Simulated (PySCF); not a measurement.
# CH2Br2 (dibromomethane): levels of theory compared

Aim: a comparison of 6 runs (BLYP/def2-SVPD, M06-L/def2-SVPD, PBE0/def2-SVPD, SVWN5/def2-SVPD, r2SCAN/def2-SVPD, revPBE/def2-SVPD) of CH2Br2 (dibromomethane). Input form: a Python script.

Program for the calculation: PySCF 2.14.0.

## 1. Starting point

CH2Br2 has 5 atoms, charge 0, and is taken as a singlet. As SMILES, `BrCBr`. The coordinates come from a PBE0-D4/def2-TZVP relaxation.

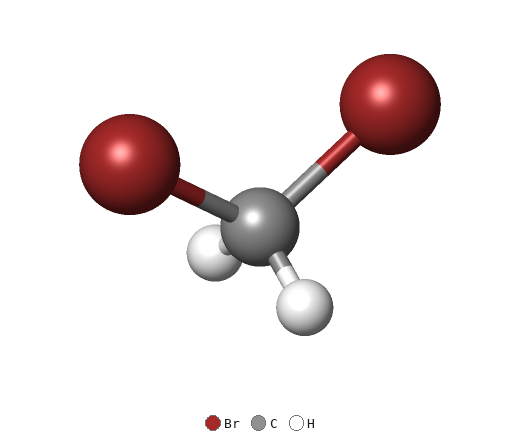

Viewed from a chosen angle; bromine red, carbon grey, hydrogen white.

## 2. A single-point energy at BLYP/def2-SVPD (run 1)

File run.py:

```python
from pyscf import gto, dft

molecule = gto.M(
    atom='''
Br      -0.582370      -0.873340       1.500320
C       -0.105050       0.124070      -0.071970
Br       1.613500      -0.344140      -0.794330
H       -0.075830       1.173320       0.198040
H       -0.850250      -0.079900      -0.832070
''',
    charge=0,
    spin=0,
    basis='def2-svpd',
    max_memory=1860,
    verbose=3,
)

calc0 = dft.RKS(molecule, xc='blyp')
calc0.grids.level = 5
calc0.conv_tol = 1e-10
calc0.kernel()
if not calc0.converged:
    calc0 = calc0.newton().run(calc0.mo_coeff, calc0.mo_occ)

e_tot = calc0.e_tot
print('E(%s) = %.9f' % ('BLYP', e_tot))
```

Started as:

```bash
$ OMP_NUM_THREADS=1 python run.py
```

Log:

```text
converged SCF energy = -5186.99543995561
E(BLYP) = -5186.995439956
```

It took 22 s on 1 thread of Arm Neoverse V1, shared host; peak memory 0.66 GiB.

## 3. A single-point energy at M06-L/def2-SVPD (run 2)

File start.xyz:

```xyz
5
CH2Br2
Br    -0.582370    -0.873340     1.500320
C     -0.105050     0.124070    -0.071970
Br     1.613500    -0.344140    -0.794330
H     -0.075830     1.173320     0.198040
H     -0.850250    -0.079900    -0.832070
```

File job.py:

```python
from pyscf import gto, dft

mol = gto.M(
    atom='start.xyz',
    max_memory=1860,
    basis='def2-svpd',
    verbose=4,
)

ks = dft.RKS(mol, xc='m06-l')
ks.conv_tol = 1e-10
ks.grids.level = 5
ks.kernel()
if not ks.converged:
    ks = ks.newton().run(ks.mo_coeff, ks.mo_occ)

etot = ks.e_tot
print(f'total energy: {etot:.8f} hartree')
```

Started as:

```bash
$ OMP_NUM_THREADS=1 python job.py
```

Log:

```text
PySCF version 2.14.0

[... 73 lines left out ...]
converged SCF energy = -5186.77095616627
total energy: -5186.77095617 hartree
```

Run time: 43 s. Hardware: 1 thread of Arm Neoverse V1, shared host; peak memory 0.67 GiB.

Runs 3 to 5 aren't shown in full; the table further down has their settings and results.

## 4. The energy at revPBE/def2-SVPD (run 6)

File run.py:

```python
from pyscf import gto, dft

mol = gto.M(
    atom='''
Br    -1.100520    -1.650373     2.835194
C     -0.198516     0.234458    -0.136004
Br     3.049073    -0.650330    -1.501066
H     -0.143298     2.217253     0.374241
H     -1.606740    -0.150989    -1.572384
''',
    charge=0,
    verbose=3,
    basis='def2-svpd',
    max_memory=1860,
    unit='bohr',
)

ks = dft.RKS(mol, xc='revpbe')
ks.conv_tol = 1e-10
ks.grids.level = 5
ks.kernel()
if not ks.converged:
    ks = ks.newton().run(ks.mo_coeff, ks.mo_occ)

e_tot = ks.e_tot
print('E(%s) = %.9f' % ('REVPBE', e_tot))
```

Started as:

```bash
$ OMP_NUM_THREADS=1 python run.py
```

Log:

```text
converged SCF energy = -5186.51794052417
E(REVPBE) = -5186.517940524
```

It took 20 s on 1 thread of Arm Neoverse V1, shared host; peak memory 0.66 GiB.

## 5. The series

| run | level | energy (Eh) | dipole moment (D) | HOMO energy (eV) | LUMO energy (eV) | wall time |
| --- | --- | --- | --- | --- | --- | --- |
| 1 | BLYP/def2-SVPD | -5186.995440 | 1.38 | -6.80 | -2.00 | 22 s |
| 2 | M06-L/def2-SVPD | -5186.770956 | 1.37 | -7.21 | -1.73 | 43 s |
| 3 | PBE0/def2-SVPD | -5186.325161 | 1.45 | -8.23 | -1.16 | 21 s |
| 4 | SVWN5/def2-SVPD | -5179.504308 | 1.41 | -7.10 | -2.25 | 13 s |
| 5 | r2SCAN/def2-SVPD | -5186.926557 | 1.47 | -7.29 | -1.89 | 43 s |
| 6 | revPBE/def2-SVPD | -5186.517941 | 1.38 | -6.93 | -2.04 | 20 s |

## 6. What came out

```
            quantity           value
 run 6: total energy  -5186.51794 Eh
run 6: dipole moment          1.38 D
  run 6: HOMO energy        -6.93 eV
  run 6: LUMO energy        -2.04 eV
run 6: HOMO–LUMO gap         4.90 eV
```

The dipole moment (its size) runs from 1.37 D (M06-L/def2-SVPD) to 1.47 D (r2SCAN/def2-SVPD). The HOMO–LUMO gap runs from 4.79 eV (BLYP/def2-SVPD) to 7.07 eV (PBE0/def2-SVPD). Totals of different functionals can't be ranked against each other. All runs together took 2.7 min, the longest 43 s.
